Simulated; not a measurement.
# CHClFN (charge +1): single-point calculation

System: CHClFN, charge +1, multiplicity 2.
Method: CAM-B3LYP/def2-SVPD, UKS.

The geometry is that of the parent species in another charge or spin state. The geometry comes from this level: PBE0-D4/def2-TZVP.

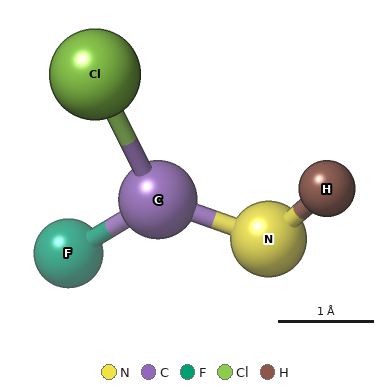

The input geometry (ball-and-stick view, seen at an oblique angle).

Key numbers

- outcome: converged
- total energy: −652.726481 hartree
- basis functions: 98
- ⟨S²⟩: 0.764
- SCF solution under orbital rotations: stable
- HOMO (either spin): −18.06 eV
- LUMO (either spin): −12.94 eV
- hardware: 1 thread of Arm Neoverse V1, 24 GiB of memory available, shared host
- wall time: 30 s
- peak memory: 0.49 GiB

Input
```yaml
crystal:
  periodic: [false, false, false]
  atoms:
    - {symbol: N, position_ang: [0.321100, 0.940500, 0.274400]}
    - {symbol: C, position_ang: [0.137900, -0.274600, 0.128500]}
    - {symbol: F, position_ang: [0.810300, -1.157400, 0.832100]}
    - {symbol: Cl, position_ang: [-0.953500, -1.081700, -0.943200]}
    - {symbol: H, position_ang: [-0.266000, 1.499600, -0.333300]}
basis:
  gaussian:
    orbitals: def2-SVPD
total_charge: 1
magnetization:
  spin_polarized: true
  initial_magnetization: 1
hamiltonian:
  xc: {name: CAM-B3LYP}
accuracy: high
output: {orbitals: {seedname: orbitals}}
```

Run as:
```bash
dft run molecule.yaml --threads 1 --pin off --max-ram 2610MiB --events-out events.jsonl --progress --plain --runs-dir runs
```

What the program printed
```
Functional definition: CAM-B3LYP
  name "CAM-B3LYP"
  parameter alpha = 0.19
  parameter beta = 0.46
  parameter omega = 0.33/bohr
  parameter ac = 0.81
  exchange = (1 - alpha - beta)*b88_x + beta*b88_x_sr(omega) + alpha*exact_x + beta*exact_x_lr(omega)
  correlation = (1 - ac)*vwn5_c + ac*lyp_c
1950 factors; integrals over basis functions are off by at most 3.7e-9 eV
449 factors; integrals over basis functions are off by at most 1.8e-9 eV
mean field evaluation 1: about -17750.6306 eV, gradient 5.1e1 eV
mean field evaluation 2: about -17725.5471 eV, gradient 8.9e1 eV
mean field evaluation 4: about -17760.6306 eV, gradient 1.2e1 eV
mean field evaluation 8: about -17761.4074 eV, gradient 1.1e0 eV
mean field evaluation 16: about -17761.5924 eV, gradient 8.9e-3 eV
mean field evaluation 32: about -17761.5924 eV, gradient 5.1e-7 eV
mean field -17761.59236696 eV, -652.7264802459 hartree, gradient 1.7e-8 eV, S^2 0.763997; 2 other end points of the search recorded, 0 dependent functions left out
reference -17761.59238384 eV, -652.7264808666 hartree; 20, 19 occupied and 78, 79 virtual orbitals, 1950 factors
Total energy: -17761.59238384 eV, -652.7264808666 hartree
```
